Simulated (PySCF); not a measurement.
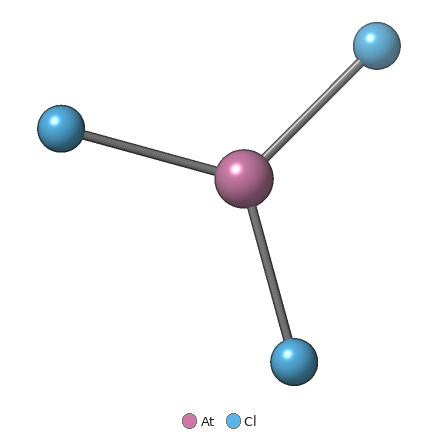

All atoms lie in one plane, which faces the viewer. The geometry was computed by an optimisation with PBE/def2-SVP with core potentials.

List the symmetry elements and name the point group.

It has 1 C3 axis, 3 C2 axes, 1 S3 axis and 4 mirror planes, so the point group is D3h. The group has 12 operations. The geometry is achiral, and symmetry forbids a dipole moment.

Timing: the calculation behind this (4 atoms in its input) took 25 s (wall time) on 2 threads of Arm Neoverse N1. The host was shared, so the time is rough.
